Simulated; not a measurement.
**HfH2BrCl3O: geometry relaxation**

System: HfH2BrCl3O.
Method: RKS B3LYP-D4/def2-SVP.

The input holds or restrains some coordinates. It belongs to a series of runs on one base structure; here: pulled along the bonds that form and break, towards end A. Figures and captions count atoms from 1; the log counts them from 0 in places.

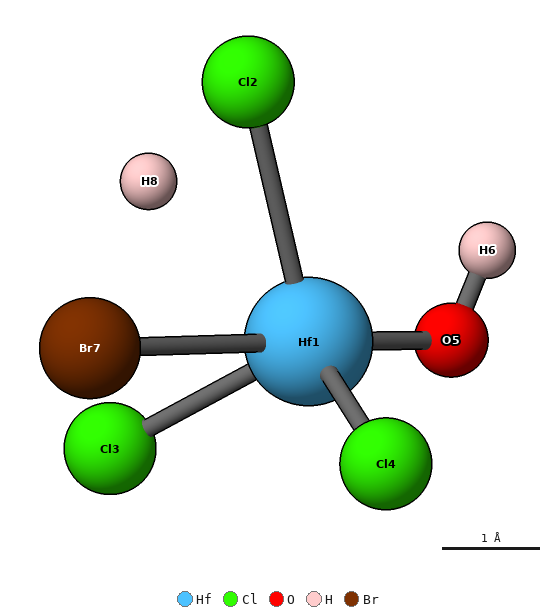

**Figure 1.** The structure as given in the input (ball-and-stick view, seen at a tilt; atoms are numbered from 1 in the order of the input). Sticks mark near contacts. Bond lengths as drawn: Br–Hf 3.00 Å, Cl–Hf 2.52 to 2.87 Å, Hf–O 2.07 Å and H–O 1.01 Å.

The input
```yaml
crystal:
  periodic: [false, false, false]
  atoms:
    - { symbol: Hf, position_ang: [0.0, 0.0, 0.0] }
    - { symbol: Cl, position_ang: [0.0, 0.0, 2.87] }
    - { symbol: Cl, position_ang: [2.3764, 0.0, -0.8392] }
    - { symbol: Cl, position_ang: [-1.1869, 2.0563, -0.8392] }
    - { symbol: O, position_ang: [-0.975, -1.6891, -0.6893] }
    - { symbol: H, position_ang: [-1.4296, -2.1548, 0.0831] }
    - { symbol: Br, position_ang: [1.5733, 2.3727, 0.946] }
    - { symbol: H, position_ang: [0.8779, 1.3239, 2.3396] }
basis:
  gaussian: { orbitals: def2-SVP }
hamiltonian:
  xc: b3lyp
  dispersion: d4
relax:
  f_tol: 0.15
  max_steps: 25
  restrain:
    - { distance: [0, 6], at: 3.9, k: 30.0 }
    - { distance: [7, 1], at: 2.57, k: 30.0 }
    - { distance: [0, 1], at: 2.52, k: 30.0 }
    - { distance: [7, 6], at: 1.55, k: 30.0 }
output:
  orbitals: {}
```

Run on 4 threads of AMD EPYC (Zen 5), 16 GiB of memory available, shared host.

Run as:
```bash
dft run input.yaml --threads 4 --pin off --max-ram 5120MiB --backend cpu --events-out ev --progress --plain --runs-dir out
```

Output
```
The last accepted step is kept in [file] (removed where the run ends without a failure and the disk answers)
Engine: dft, x86_64-unknown-linux-gnu
Functional definition: B3LYP
  parameter a0 = 0.2
  parameter ax = 0.72
  parameter ac = 0.81
  exchange = (1 - a0 - ax)*slater_x + ax*b88_x + a0*exact_x
  correlation = (1 - ac)*vwn_rpa_c + ac*lyp_c
1435 factors; integrals over basis functions are off by at most 5.4e-4 eV
mean field evaluation 1: about -110978.3092 eV, gradient 6.2e1 eV
mean field evaluation 2: about -110768.2920 eV, gradient 2.8e2 eV
mean field evaluation 4: about -110986.2822 eV, gradient 1.6e1 eV
mean field evaluation 8: about -110987.0898 eV, gradient 5.7e-1 eV
mean field evaluation 16: about -110987.0907 eV, gradient 8.3e-5 eV
mean field -110987.09066798 eV, -4078.7003522961 hartree, gradient 8.2e-5 eV, S^2 0.000000; 0 other end points of the search recorded, 0 dependent functions left out
the calculation of the forces begins
reference -110987.09101223 eV, -4078.7003649474 hartree; 54, 54 occupied and 88, 88 virtual orbitals, 1435 factors
relax step   1: F+E_penalty+E_count = -110987.56308769 eV  Δ(F+E_penalty+E_count) = +0.000e0 eV  max|allowed force component| = 2.776e0 eV/Å  E_restraint = 27.62103204 eV  max|allowed force component, restraints' pulls added| = 2.718e1 eV/Å  Δτ_max = 0.0000 Å  (30 SCF iters, accepted)
  distance Hf 0 - Br 6 = 3.0000 Å
  distance H 7 - Cl 1 = 1.6747 Å
  distance Hf 0 - Cl 1 = 2.8700 Å
  distance H 7 - Br 6 = 1.8777 Å
these checks for a lower state are left out or cut short: starts, cluster_reference, orbital_swaps, neighbouring_geometries, increment
1435 factors; integrals over basis functions are off by at most 5.9e-4 eV
mean field -110987.42105943 eV, -4078.7124939580 hartree, gradient 1.2e-5 eV, S^2 0.000000; 0 other end points of the search recorded, 0 dependent functions left out
[... from here on the field's lines of each further geometry are left out, up to the last ...]
relax step   2: F+E_penalty+E_count = -110987.88656106 eV  Δ(F+E_penalty+E_count) = -3.235e-1 eV  max|allowed force component| = 3.113e0 eV/Å  E_restraint = 12.29646226 eV  max|allowed force component, restraints' pulls added| = 1.840e1 eV/Å  Δτ_max = 0.1949 Å  (36 SCF iters, accepted)
relax step   3: F+E_penalty+E_count = -110988.36110470 eV  Δ(F+E_penalty+E_count) = -4.745e-1 eV  max|allowed force component| = 4.622e0 eV/Å  E_restraint = 3.71438934 eV  max|allowed force component, restraints' pulls added| = 8.343e0 eV/Å  Δτ_max = 0.1953 Å  (37 SCF iters, accepted)
relax step   4: F+E_penalty+E_count = -110989.18939679 eV  Δ(F+E_penalty+E_count) = -8.283e-1 eV  max|allowed force component| = 3.745e0 eV/Å  E_restraint = 0.52159559 eV  max|allowed force component, restraints' pulls added| = 3.815e0 eV/Å  Δτ_max = 0.1948 Å  (37 SCF iters, accepted)
relax step   5: F+E_penalty+E_count = -110989.91596285 eV  Δ(F+E_penalty+E_count) = -7.266e-1 eV  max|allowed force component| = 1.580e0 eV/Å  E_restraint = 0.05426281 eV  max|allowed force component, restraints' pulls added| = 6.105e-1 eV/Å  Δτ_max = 0.1947 Å  (36 SCF iters, accepted)
relax step   6: F+E_penalty+E_count = -110990.09600341 eV  Δ(F+E_penalty+E_count) = -1.800e-1 eV  max|allowed force component| = 1.196e0 eV/Å  E_restraint = 0.05590410 eV  max|allowed force component, restraints' pulls added| = 4.238e-1 eV/Å  Δτ_max = 0.1996 Å  (37 SCF iters, accepted)
relax step   7: F+E_penalty+E_count = -110990.15696745 eV  Δ(F+E_penalty+E_count) = -6.096e-2 eV  max|allowed force component| = 1.157e0 eV/Å  E_restraint = 0.05720106 eV  max|allowed force component, restraints' pulls added| = 4.920e-1 eV/Å  Δτ_max = 0.1233 Å  (29 SCF iters, accepted)
relax step   8: F+E_penalty+E_count = -110990.21652600 eV  Δ(F+E_penalty+E_count) = -5.956e-2 eV  max|allowed force component| = 1.143e0 eV/Å  E_restraint = 0.05548785 eV  max|allowed force component, restraints' pulls added| = 7.965e-1 eV/Å  Δτ_max = 0.2000 Å  (36 SCF iters, accepted)
the calculation of the forces begins
reference -110989.80785370 eV, -4078.8002070296 hartree; 54, 54 occupied and 88, 88 virtual orbitals, 1436 factors
relax step   9: F+E_penalty+E_count = -110990.24668964 eV  Δ(F+E_penalty+E_count) = -3.016e-2 eV  max|allowed force component| = 1.147e0 eV/Å  E_restraint = 0.05491625 eV  max|allowed force component, restraints' pulls added| = 1.350e-1 eV/Å  Δτ_max = 0.2000 Å  (30 SCF iters, accepted)
  distance Hf 0 - Br 6 = 3.8979 Å
  distance H 7 - Cl 1 = 2.5701 Å
  distance Hf 0 - Cl 1 = 2.4823 Å
  distance H 7 - Br 6 = 1.5028 Å
1436 factors; integrals over basis functions are off by at most 8.5e-4 eV
mean field evaluation 96: about -110989.8075 eV, gradient 2.7e-4 eV
```

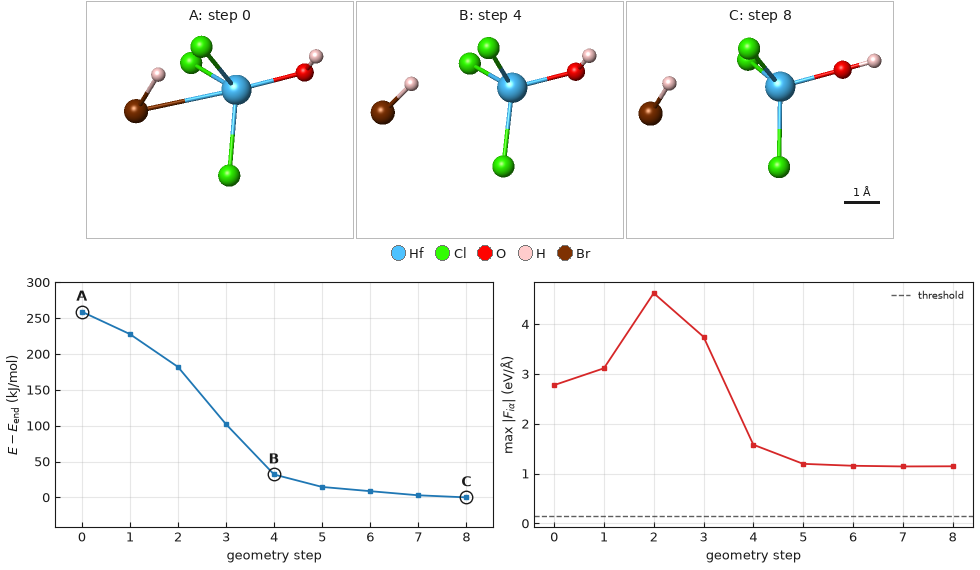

**Figure 2.** Frames of the restrained relaxation (ball-and-stick view, seen at a tilt) above the curves, on which the letters mark them (the first geometry is step 0 here and step 1 in the log).

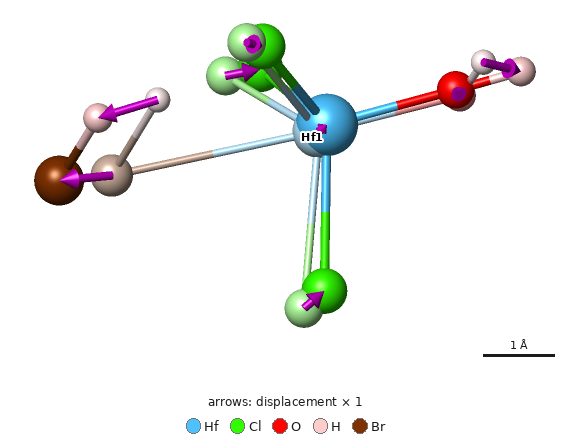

**Figure 3.** Start (faint) and end (solid) with the displacements as pink arrows, at true length (ball-and-stick view, seen at a tilt). The two geometries are laid on each other by the best rigid fit. The largest move after the best rigid fit is that of H8, 0.88 Å. By element the largest moves are H 0.88 Å, Br 0.83 Å, Cl 0.51 Å, O 0.28 Å, Hf 0.16 Å. Among the contacts that change: Hf1–Br7 3.000 → 3.898 Å, Hf1–Cl2 2.870 → 2.482 Å, Br7–H8 1.878 → 1.503 Å, Hf1–O5 2.069 → 1.886 Å. Bonds break: Hf1–Br7 (3.00 → 3.90 Å). Among the angles that change: Hf1–O5–H6 109.5° → 173.8°, Cl2–Hf1–O5 109.5° → 104.9°, Cl2–Hf1–Cl3 109.5° → 113.7°. After 8 geometry steps the energy has fallen by 258.9 kJ/mol. Largest force component: 2.8 eV/Å at the start, 1.1 eV/Å at the end. (Atoms are counted from 1 in the order of the input.)

```
mean field -110989.80749598 eV, -4078.8001938836 hartree, gradient 1.3e-5 eV, S^2 0.000000; 1 other end points of the search recorded, 0 dependent functions left out
the calculation of the forces begins
reference -110989.80785370 eV, -4078.8002070296 hartree; 54, 54 occupied and 88, 88 virtual orbitals, 1436 factors
Total energy: -110990.24704736 eV, -4078.8163470990 hartree
Atom 0 at    -0.071420    -0.137235     0.059064 Å, force     0.099277     0.076363     1.146693 eV/Å
Atom 1 at    -0.005564    -0.115846     2.540349 Å, force    -0.016924     0.012253    -1.111180 eV/Å
Atom 2 at     2.040465    -0.402254    -0.941025 Å, force     0.010503     0.001128     0.004758 eV/Å
Atom 3 at    -1.256574     1.673031    -0.858129 Å, force    -0.018751     0.018963    -0.006144 eV/Å
Atom 4 at    -1.053670    -1.684175    -0.385767 Å, force    -0.116539    -0.135021     0.032071 eV/Å
Atom 5 at    -1.604017    -2.461188    -0.521815 Å, force     0.078609     0.091723    -0.033965 eV/Å
Atom 6 at     1.860142     2.954649     1.438645 Å, force    -0.523485    -0.858443     1.008381 eV/Å
Atom 7 at     1.326738     2.082018     2.539679 Å, force     0.487309     0.793034    -1.040613 eV/Å
Dipole moment:    -0.335351    -0.490927    -0.055282 e Å
```

Trajectory as extended XYZ (Å, eV, eV/Å), 9 frames, from step=1 to step=9
```
8
Properties=species:S:1:pos:R:3:forces:R:3 step=1 energy=-110987.56309
Hf    0.0000    0.0000    0.0000    0.9574   1.2903  -0.8733
Cl    0.0000    0.0000    2.8700    0.1799   0.2728  -1.8765
Cl    2.3764    0.0000   -0.8392   -2.0816  -1.1606  -0.0434
Cl   -1.1869    2.0563   -0.8392    0.4210  -2.1934   0.3431
O    -0.9750   -1.6891   -0.6893    0.5543   1.5533   2.7757
H    -1.4296   -2.1548    0.0831    0.5152   0.3871  -1.5080
Br    1.5733    2.3727    0.9460   -0.8332  -0.6096   2.1231
H     0.8779    1.3239    2.3396    0.2870   0.4601  -0.9407
8
Properties=species:S:1:pos:R:3:forces:R:3 step=2 energy=-110987.88656
Hf   -0.0754   -0.1140    0.0201    2.0774   3.1134   0.1869
Cl   -0.0759   -0.1144    2.8146   -0.0651  -0.0963  -2.3854
Cl    2.3517   -0.0119   -0.8380   -2.4155  -0.9696   0.3483
Cl   -1.1819    2.0313   -0.8347    0.5596  -2.3829   0.5688
O    -0.9748   -1.6855   -0.6745   -0.1887   0.1479   1.5572
H    -1.4288   -2.1554    0.0748    0.1466  -0.0603  -1.0238
Br    1.6471    2.4899    1.0567   -1.0517  -1.1816   2.3270
H     0.9740    1.4691    2.2520    0.9375   1.4293  -1.5789
8
Properties=species:S:1:pos:R:3:forces:R:3 step=3 energy=-110988.36111
Hf   -0.1267   -0.1916    0.0512    2.9702   4.6215   0.8488
Cl   -0.1565   -0.2360    2.7301   -0.1047  -0.1528  -2.4775
Cl    2.3138   -0.0237   -0.8285   -2.4680  -0.8451   0.5759
Cl   -1.1726    1.9952   -0.8239    0.5844  -2.3734   0.6987
O    -0.9824   -1.6937   -0.6648   -0.7963  -1.0815   0.3443
H    -1.4323   -2.1633    0.0668   -0.2388  -0.5218  -0.5321
Br    1.7159    2.5970    1.1453   -0.8464  -1.0122   1.7958
H     1.0770    1.6250    2.1948    0.8996   1.3653  -1.2539
8
Properties=species:S:1:pos:R:3:forces:R:3 step=4 energy=-110989.18940
Hf   -0.1405   -0.2113    0.0558    2.4902   3.7455   0.5495
Cl   -0.2100   -0.3167    2.6001   -0.0373  -0.0452  -1.9087
Cl    2.2321   -0.0524   -0.8063   -2.0265  -0.6216   0.5768
Cl   -1.1559    1.9168   -0.7993    0.4590  -1.8666   0.6080
O    -1.0024   -1.7204   -0.6607   -0.5478  -0.7690   0.0636
H    -1.4495   -2.1928    0.0590   -0.3874  -0.6668  -0.2409
Br    1.8062    2.7408    1.2407   -0.6847  -0.8937   1.2313
H     1.1561    1.7449    2.1817    0.7344   1.1174  -0.8795
8
Properties=species:S:1:pos:R:3:forces:R:3 step=5 energy=-110989.91596
Hf   -0.0959   -0.1539   -0.0174    0.0504   0.0501   1.5795
Cl   -0.2122   -0.3189    2.4615    0.0865   0.1211  -1.2532
Cl    2.0879   -0.1268   -0.7797    0.5102  -0.2408  -0.3030
Cl   -1.1445    1.7718   -0.7646   -0.4080   0.3349  -0.2493
O    -1.0144   -1.7251   -0.6467   -0.1076  -0.0389   0.3985
H    -1.4716   -2.2323    0.0460   -0.1246  -0.2754  -0.3636
Br    1.8820    2.8727    1.3623   -0.7054  -1.0339   0.9520
H     1.2047    1.8215    2.2097    0.6985   1.0829  -0.7610
8
Properties=species:S:1:pos:R:3:forces:R:3 step=6 energy=-110990.09600
Hf   -0.0663   -0.1221   -0.0164    0.0839  -0.0790   1.0978
Cl   -0.1369   -0.2519    2.4593    0.0492   0.0996  -1.1959
Cl    2.1148   -0.3077   -0.8596    0.0237  -0.0011  -0.0727
Cl   -1.2740    1.7289   -0.8069   -0.0368   0.0229  -0.0667
O    -0.9858   -1.7001   -0.6177    0.0081   0.1961   0.4238
H    -1.5380   -2.2774   -0.0716   -0.0782  -0.1771  -0.2481
Br    1.8815    2.9220    1.4328   -0.6599  -1.0159   0.8676
H     1.2409    1.9174    2.3512    0.6100   0.9544  -0.8058
8
Properties=species:S:1:pos:R:3:forces:R:3 step=7 energy=-110990.15697
Hf   -0.0616   -0.1216   -0.0088    0.1136   0.0911   1.1042
Cl   -0.1077   -0.2044    2.4688    0.0418   0.0673  -1.1570
Cl    2.1006   -0.3283   -0.9051    0.0034   0.0042  -0.0332
Cl   -1.2757    1.7122   -0.8413   -0.0032  -0.0111  -0.0280
O    -0.9917   -1.6900   -0.5669   -0.3639  -0.3181   0.4920
H    -1.5788   -2.3530   -0.1601    0.2594   0.2347  -0.4010
Br    1.8802    2.9283    1.4516   -0.6218  -0.9705   0.9118
H     1.2709    1.9657    2.4328    0.5708   0.9024  -0.8889
8
Properties=species:S:1:pos:R:3:forces:R:3 step=8 energy=-110990.21653
Hf   -0.0293   -0.1349   -0.0126   -0.3596  -0.3415   1.1293
Cl   -0.0068   -0.1592    2.4693    0.0310   0.0537  -1.1435
Cl    2.0942   -0.3727   -0.9971   -0.0135  -0.0311  -0.0055
Cl   -1.2252    1.6928   -0.8911    0.0336  -0.0519   0.0127
O    -1.0566   -1.6925   -0.4184    0.6087   0.7965   0.0990
H    -1.6502   -2.4321   -0.3294   -0.2719  -0.3625  -0.0477
Br    1.8293    2.9478    1.4847   -0.5335  -0.8740   0.9819
H     1.2808    2.0598    2.5655    0.5052   0.8107  -1.0262
8
Properties=species:S:1:pos:R:3:forces:R:3 step=9 energy=-110990.24669
Hf   -0.0714   -0.1372    0.0591    0.0993   0.0764   1.1467
Cl   -0.0056   -0.1158    2.5403   -0.0169   0.0123  -1.1112
Cl    2.0405   -0.4023   -0.9410    0.0105   0.0011   0.0048
Cl   -1.2566    1.6730   -0.8581   -0.0188   0.0190  -0.0061
O    -1.0537   -1.6842   -0.3858   -0.1165  -0.1350   0.0321
H    -1.6040   -2.4612   -0.5218    0.0786   0.0917  -0.0340
Br    1.8601    2.9546    1.4386   -0.5235  -0.8584   1.0084
H     1.3267    2.0820    2.5397    0.4873   0.7930  -1.0406
```

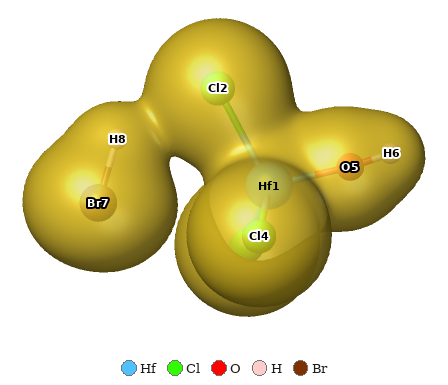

**Figure 4.** Isosurface of the electron density at 0.05 e/Å³ (yellow), seen face on. At this value the surface is in one piece. It is pinched off along the Hf···Br (3.90 Å) contacts. On the grid the lowest density along these lines, outside the cores, is 0.03 e/Å³ (Hf···Br, 3.90 Å), 0.9 e/Å³ (Hf–O, 1.89 Å), 0.57 e/Å³ (Hf–Cl, 2.35 Å) and 2.3 e/Å³ (O–H, 0.96 Å).

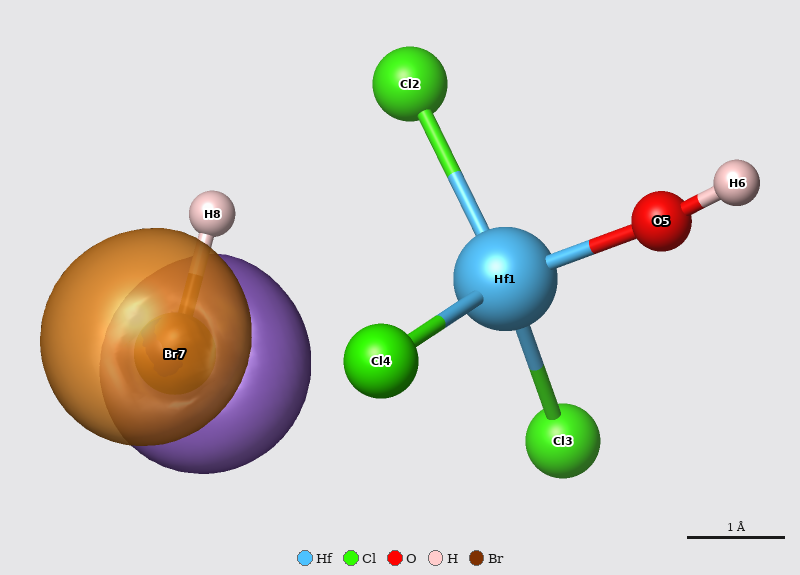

**Figure 5.** The HOMO at ±0.15 Å⁻³ᐟ² (orange and purple are the two phases), seen at a tilt. Its energy is −8.28 eV.

Summary

- outcome: converged under the restraints of the input
- total energy: −110990.2470 eV
- mean-field energy: −110989.8079 eV
- largest force (length of the vector) at the end, held atoms and coordinates included: 1.424 eV/Å
- wall time: 14 s (CPU time 51 s)
- peak memory: 0.47 GiB
